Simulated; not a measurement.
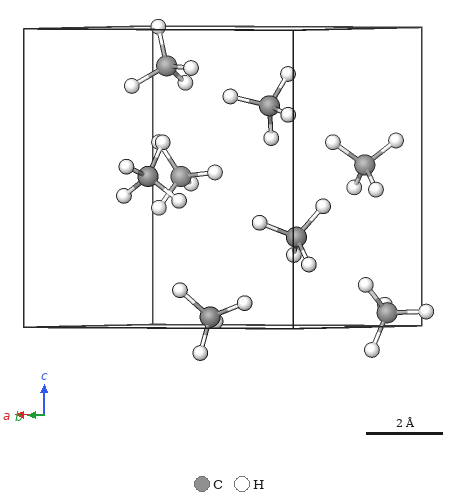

Starting frame of a dynamics run of a periodic cell with 8 CH4 at 0.423 g/cm³. A ball-and-stick model of the simulation cell, seen from a free direction.

Computed with DFT LDA, scalar-relativistic, plane waves, PAW.

Input file:
```yaml
accuracy: low
crystal:
  lattice:
    - [7.958114, 0.0, 0.0]
    - [0.0, 7.958114, 0.0]
    - [0.0, 0.0, 7.958114]
  atoms:
    - { symbol: C, position: [0.7721901, 0.3548421, 0.8670217] }
    - { symbol: H, position: [0.8099213, 0.3409708, 0.9979124] }
    - { symbol: H, position: [0.8660357, 0.42871, 0.8000517] }
    - { symbol: H, position: [0.6511249, 0.4185167, 0.8609227] }
    - { symbol: H, position: [0.7616785, 0.2311708, 0.8091998] }
    - { symbol: C, position: [0.1646904, 0.6176453, 0.2984157] }
    - { symbol: H, position: [0.2605341, 0.702561, 0.3469104] }
    - { symbol: H, position: [0.0866336, 0.5731451, 0.4017371] }
    - { symbol: H, position: [0.2249375, 0.5108631, 0.2374543] }
    - { symbol: H, position: [0.0866563, 0.684012, 0.2075609] }
    - { symbol: C, position: [0.8029442, 0.1793209, 0.4945999] }
    - { symbol: H, position: [0.8664221, 0.2171599, 0.60987] }
    - { symbol: H, position: [0.6679637, 0.197428, 0.5087722] }
    - { symbol: H, position: [0.828886, 0.0472486, 0.4694527] }
    - { symbol: H, position: [0.8485049, 0.2554469, 0.3903047] }
    - { symbol: C, position: [0.3983488, 0.7992168, 0.0317015] }
    - { symbol: H, position: [0.4801102, 0.8624389, 0.1215151] }
    - { symbol: H, position: [0.2696801, 0.8002598, 0.0785175] }
    - { symbol: H, position: [0.4399301, 0.6697837, 0.0153767] }
    - { symbol: H, position: [0.4036746, 0.8643847, -0.0886031] }
    - { symbol: C, position: [0.6510379, 0.7529028, 0.5008745] }
    - { symbol: H, position: [0.632209, 0.6786425, 0.6143616] }
    - { symbol: H, position: [0.7621001, 0.7077832, 0.4347093] }
    - { symbol: H, position: [0.6683842, 0.8844321, 0.5347509] }
    - { symbol: H, position: [0.5414584, 0.7407536, 0.4196763] }
    - { symbol: C, position: [0.0641096, 0.1227324, 0.040653] }
    - { symbol: H, position: [0.0992075, 0.1681406, -0.0836638] }
    - { symbol: H, position: [0.129156, 0.0050023, 0.0662857] }
    - { symbol: H, position: [-0.0711699, 0.1020584, 0.0451792] }
    - { symbol: H, position: [0.0992447, 0.2157282, 0.134811] }
    - { symbol: C, position: [0.195666, 0.0217347, 0.5345234] }
    - { symbol: H, position: [0.2753555, 0.1025839, 0.6110834] }
    - { symbol: H, position: [0.1159, -0.0540868, 0.6159907] }
    - { symbol: H, position: [0.274078, -0.0604653, 0.4580829] }
    - { symbol: H, position: [0.1173305, 0.0989071, 0.4529366] }
    - { symbol: C, position: [0.2889568, 0.567023, 0.7372994] }
    - { symbol: H, position: [0.3965848, 0.6455124, 0.7689864] }
    - { symbol: H, position: [0.2586807, 0.4860492, 0.8434834] }
    - { symbol: H, position: [0.3192221, 0.4899151, 0.6282728] }
    - { symbol: H, position: [0.1813395, 0.6466155, 0.708455] }
basis:
  ecutwfc: 420.0
kpoints:
  mp_grid: { grid: [1, 1, 1] }
hamiltonian:
  xc: lda
scf:
  occupations: { method: fermi_dirac, width: 0.02 }
  lower_state_search: "off"
md:
  timestep: 0.5
  n_steps: 300
  ensemble: nvt_langevin
  temperature: 1500.0
  initial_velocities: maxwell_boltzmann
  seed: 1025
  friction: 0.02
```

Command:
```bash
dft run input.yaml --threads 1 --pin off --max-ram 3072MiB --backend cpu --events-out ev --progress --plain --runs-dir out
```

Predict how the run goes.

Answer. Over the second half the temperature averages 1579 K (spread ±131 K). The potential energy still changes at the end, so equilibrium isn't shown. The potential energy in the second half lies on average 135 meV per atom above the first frame. Root-mean-square distances from the starting positions over the second half, with the common drift of all atoms taken out: H 1.86 Å, C 1.11 Å. The molecules turn and drift from their places.

Along the run (each row but the first and the last is the mean over the interval that it begins):

```
time (fs)  potential energy (meV/atom)  T (K)
      0.0                          0.0   1462
     15.0                         95.4   1279
     30.0                        101.7   1254
     45.0                        115.8   1376
     60.0                        131.7   1581
     75.0                        149.4   1520
     90.0                        138.9   1734
    105.0                        141.3   1566
    120.0                        131.0   1555
    135.0                        117.2   1523
    150.0                        126.4   1495
```

The paths of the atoms:

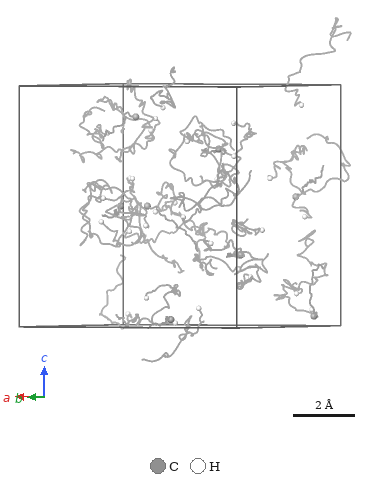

Limits of the set-up: the program's low-accuracy preset was used; the periodic images lie only 8.0 Å apart, so the values are limited by the cell's size.

Cost: 4.8 min on 1 thread of AMD EPYC 7B13 (Zen 3) (shared host), peak memory 0.46 GiB.
